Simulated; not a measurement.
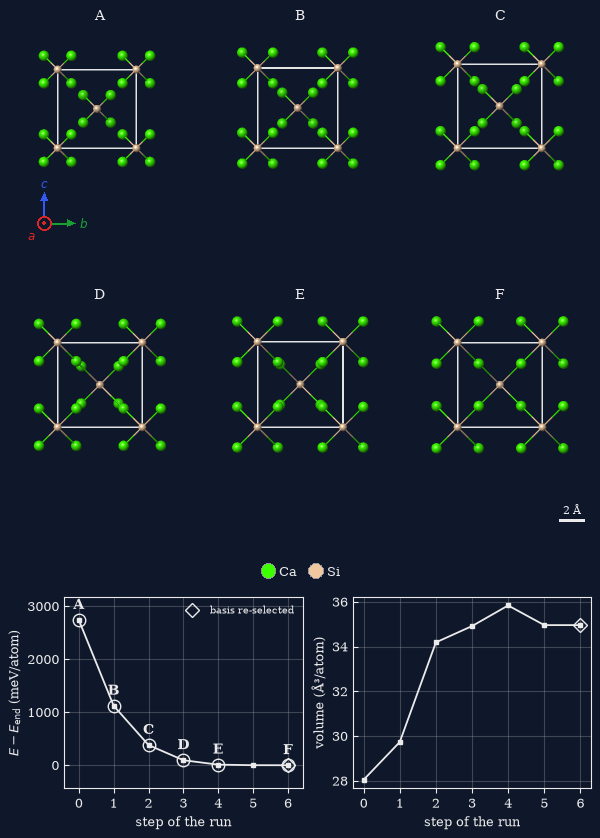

Frames of a relaxation of a crystal of Ca₄Si (a generated structure, set up in I-43m) (coarse preliminary run), marked on the history of the run. Style: ball-and-stick. Shown: the conventional cell (2 times the calculation's cell), along the a axis. Lengths and directions refer to the drawn axes.

Theory: DFT PBE, scalar-relativistic, plane waves, PAW.

The input:
```yaml
crystal:
  lattice:
    - [-3.272988, 3.272988, 3.272988]
    - [3.272988, -3.272988, 3.272988]
    - [3.272988, 3.272988, -3.272988]
  atoms:
    - { symbol: Ca, position: [0.34959999, 0.34959999, 0.34959999] }
    - { symbol: Ca, position: [0.65040001, 0.0, 0.0] }
    - { symbol: Ca, position: [0.0, 0.0, 0.65040001] }
    - { symbol: Ca, position: [0.0, 0.65040001, 0.0] }
    - { symbol: Si, position: [0.0, 0.0, 0.0] }
basis:
  ecutwfc: 420
kpoints:
  mp_grid: { grid: [4, 4, 4] }
hamiltonian:
  xc: pbe
scf:
  occupations: { method: gaussian, width: 0.1 }
  lower_state_search: "off"
output:
  forces: true
  stress: true
  eigenvalues: true
relax:
  adjacent_minimum: "off"
  f_tol: 0.04
  max_steps: 70
  cell: { stress_tol: 0.4 }
```

Launched with:
```bash
dft run input.yaml --threads 1 --pin off --max-ram 2048MiB --backend cpu --events-out ev --progress --plain --runs-dir out
```

What happens along the run?

Answer. Over 5 accepted moves (6 points after the start) the energy falls by 2742 meV per atom. Largest force component: 6.8 eV/Å at the start, 0.0067 eV/Å at the end. The pressure goes from 36.95 to 0.26 GPa. At 1 point the geometry stayed and the basis and grid were re-selected for the new cell (energy shift of 0.8 meV per atom at most each time). The largest moves relative to the cell, 0.91 Å, are those of Ca1, Ca2, Ca3 and Ca4. Ca2 goes along [1 −1 −1]. Si stays in place. The volume changes by +24.6 %, with a = b = c 6.546 → 7.045 Å (+7.6 %). Near-neighbour distances that change, for instance: Ca1–Ca2 3.236 → 4.966 Å, Ca1–Si5 1.982 → 3.041 Å, Ca1–Si5 (another image) 3.687 → 3.060 Å. New near contacts form: Ca1–Si5 (3.69 → 3.06 Å), Ca2–Si5 (3.69 → 3.06 Å), Ca3–Si5 (3.69 → 3.06 Å), Ca4–Si5 (3.69 → 3.06 Å). The space group, which depends on the tolerance, stays I-43m (No. 217). Energy changes below include the shifts from bases selected anew. From step 0 to 1: Ca atoms move most (0.20 Å), volume +6.0 %, energy −1620 meV per atom. From step 1 to 2: Ca atoms move most (0.13 Å), volume +15.0 %, energy −741 meV per atom. From step 2 to 3: Ca atoms move most (0.22 Å), volume +2.1 %, energy −286 meV per atom. From step 3 to 4: Ca atoms move most (0.22 Å), volume +2.6 %, energy −83.7 meV per atom. From step 4 to 6: Ca atoms move most (0.14 Å), volume −2.5 %, energy −10.9 meV per atom.

The PBE cell relaxation behind this (5 atoms in its input) needed 17 s of wall time on one thread of Arm Neoverse V2, with a peak memory of 0.36 GiB. The host was shared with other jobs. The program was a development build.
